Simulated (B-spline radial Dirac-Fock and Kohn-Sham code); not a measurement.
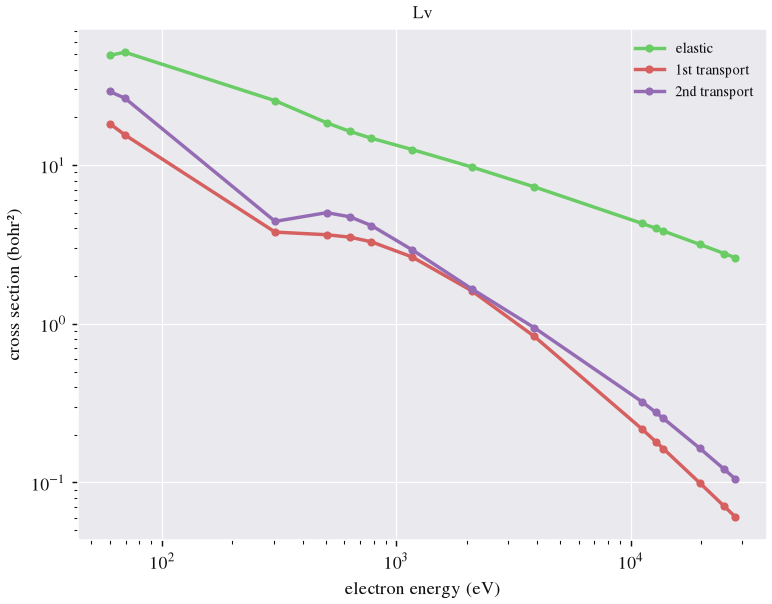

Integrated elastic and transport cross sections for electrons against energy. It refers to neutral Lv. Level of theory: Dirac partial waves in the static Dirac–Fock field with Furness–McCarthy exchange, no polarisation or absorption; calculated with a B-spline radial atomic code.

**What are the elastic and first transport cross sections at 2.10 keV?**

9.74 and 1.61 bohr².

**Why does the transport cross section fall faster?**

It weights each event by 1 − cos θ, and fast electrons are deflected by small angles: at 28.0 keV it is 43 times smaller than the elastic one.
